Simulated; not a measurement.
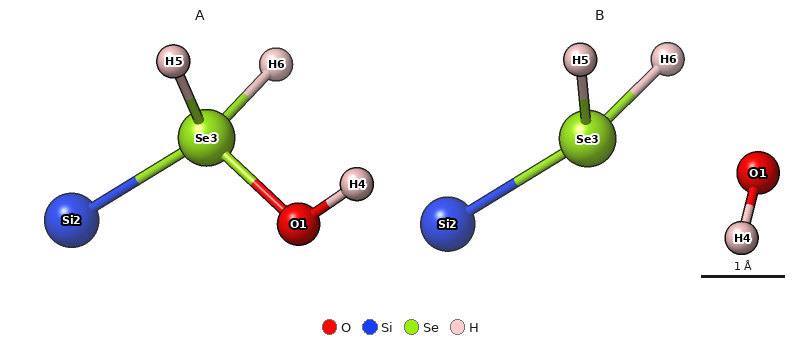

Two geometries of SiH$_{3}$SeO (charge −1), drawn at one scale. One is the start of a relaxation, the other its converged end. The picture is a ball-and-stick view, seen from a free direction.

Computed with RKS PBE-D4/def2-SVPD. Set-up: force threshold 0.03 eV/Å; at most 250 steps.

Which geometry has the lower energy?

Structure B is the relaxed one. It is one of the separated reactants of a reaction. The energy falls by 46.5 kcal/mol in 23 accepted moves (27 points after the start). The largest force component goes from 7.2 to 0.0096 eV/Å. The line search rejected the trial steps at points 6, 12, 18, 23 of the run. The forces were under the threshold at step 8, but the run went on from there. The largest move after the best rigid fit is that of O1, 0.97 Å. By element the largest moves are O 0.97 Å, H 0.72 Å, Si 0.31 Å, Se 0.29 Å. Near-neighbour distances that change, for instance: O1–Se3 1.693 → 2.354 Å, Se3–H4 2.229 → 2.726 Å, Se3–H5 1.510 → 1.537 Å, Si2–Se3 2.168 → 2.193 Å. Bonds break, among them: O1–Se3 (1.69 → 2.35 Å). Bond angles that change, for instance: H5–Se3–H6 102.6° → 90.2°, Si2–Se3–H6 115.2° → 126.5°, Si2–Se3–H5 115.2° → 125.2°.

The run behind this (6 atoms in its input) took 45 s on 2 threads of Intel Xeon Platinum 8488C. The command was `dft run in.yaml --threads 2 --pin off --events-out ev --progress --plain --max-ram 4352MiB`. The host was shared with other jobs. The program was a development build.
